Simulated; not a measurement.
CH₃AlFN (SMILES N=[CH][AlH][F])

The calculation's input:

```
crystal:
  periodic: [false, false, false]
  atoms:
    - { symbol: "N", position_ang: [-0.8332, 1.4154, 0.3324] }
    - { symbol: C, position_ang: [0.1063, 0.6996, 0.6174] }
    - { symbol: Al, position_ang: [0.4102, -0.9926, -0.3546] }
    - { symbol: F, position_ang: [-0.5853, -1.4984, -1.6722] }
    - { symbol: H, position_ang: [-1.5395, 1.2041, -0.4484] }
    - { symbol: H, position_ang: [0.7864, 1.0086, 1.413] }
    - { symbol: H, position_ang: [1.7163, -1.9048, 0.0666] }
basis:
  gaussian: { orbitals: def2-SVP }
hamiltonian:
  xc: pbe0
relax:
  f_tol: 0.015
  max_steps: 40
output:
  orbitals: {}
```

Command:

```sh
dft run input.yaml --threads 1 --pin off --max-ram 2048MiB --backend cpu --events-out ev --progress --plain --runs-dir out
```

The fields are those of the relaxed geometry.

Theory: RKS PBE0/def2-SVP.

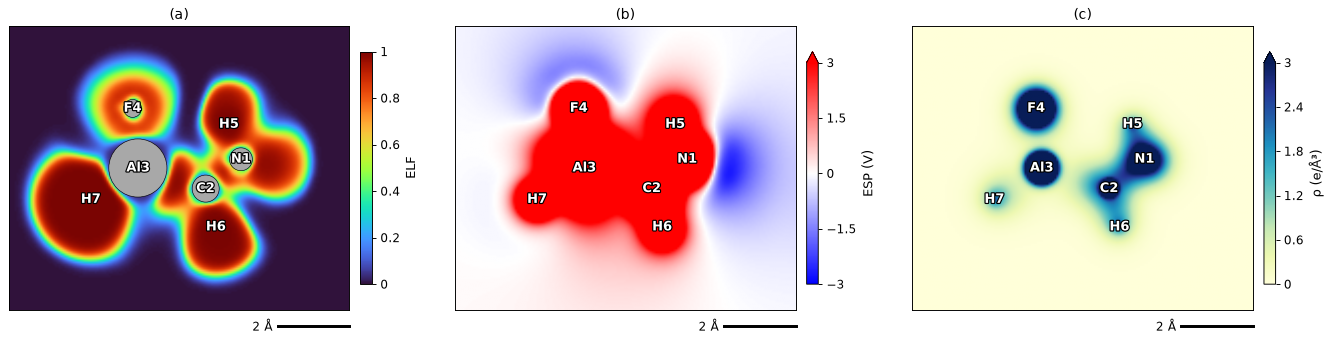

Figure 1. (a) ELF; (b) molecular electrostatic potential; (c) electron density on the molecular plane. Grey discs cover the atomic cores in the ELF map.

Describe what can be read from this map.

Answer.
- Atoms in the plane: N, C, Al, F and H.
- C–N (1.28 Å): ρ is about 2.8 e/Å³ halfway; the ELF peaks at about 0.90 between the atoms, as expected for a covalent bond.
- Al–F (1.67 Å): ρ is about 0.79 e/Å³ halfway; the ELF peaks at about 0.85 in the valence shell of F, 0.5 Å from its nucleus, and is about 0.25 at the midpoint.
- C–Al (1.98 Å): ρ is about 0.72 e/Å³ halfway; the ELF peaks at about 1 between the atoms (a polar covalent bond).
- N–H (1.03 Å): ρ at the midpoint is about 2.8 e/Å³; the ELF climbs to about 1 towards the hydrogen, as it does in any bond to H (an ordinary covalent bond to hydrogen).
- C–H (1.11 Å): ρ is about 1.9 e/Å³ halfway; the ELF climbs to about 1 towards the hydrogen: a covalent bond by its length.
- The ELF also peaks beside N1 and F4, away from the bonds: lone-pair regions.
- In this plane, outside the dense part of the molecule, the potential is most negative (−2.7 V) near N1.

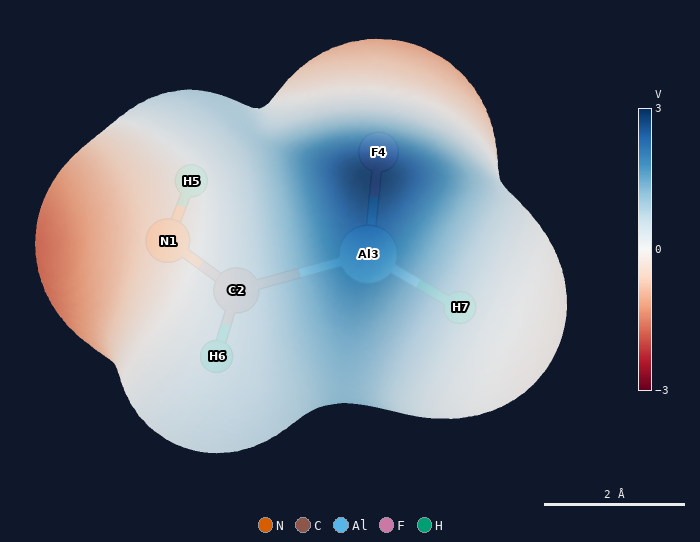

Figure 2. The electrostatic potential painted on the density surface at 0.001 e/bohr³, seen at a tilt; red is negative and blue positive.

Describe the electrostatic potential map.

Answer. The most negative region (about −1.6 V, or −37 kcal/mol for a unit charge) lies over N1, the most positive (about +2.8 V, or +65 kcal/mol for a unit charge) over Al3. N1 is a likely acceptor of a hydrogen bond.

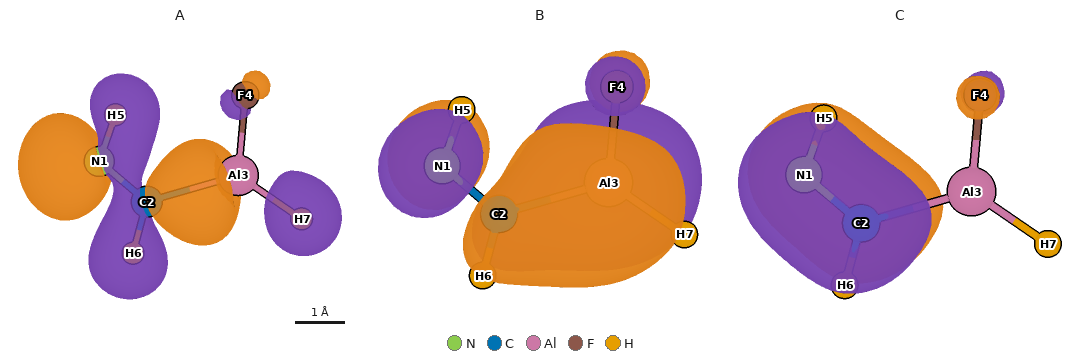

Figure 3. Three frontier orbitals at ±0.08 Å⁻³ᐟ² (orange and purple are the two phases), in no order.

Order the three orbitals by energy and name them.

Answer. C is the HOMO−1 (−9.61 eV). It lies mainly on N1 (about 50 %) and C2 (about 40 %); it changes sign across the molecular plane (π type); π-bonding across N1–C2. A is the HOMO (−6.92 eV). Its weight (Hirshfeld) is mainly on N1 (about 50 %), C2 (about 20 %), Al3 (about 10 %), H6 (about 5 %) and H5 (about 5 %); it is symmetric in the molecular plane (an in-plane orbital: σ, lone-pair or in-plane π type). B is the LUMO (−1.94 eV). By Hirshfeld shares it lies mainly on Al3 (about 50 %), N1 (about 20 %) and C2 (about 20 %); it changes sign across the molecular plane (π type); π-bonding across C2–Al3; π-antibonding (a node) across N1–C2.

What is the HOMO–LUMO gap?

Answer. 4.98 eV between the orbital energies.

Timing: the PBE0/def2-SVP relaxation behind this (7 atoms in its input) took 31 s on one thread of Intel Xeon Platinum 8375C (Ice Lake), with a peak memory of 0.17 GiB. The host was shared with other jobs. The program was a development build.
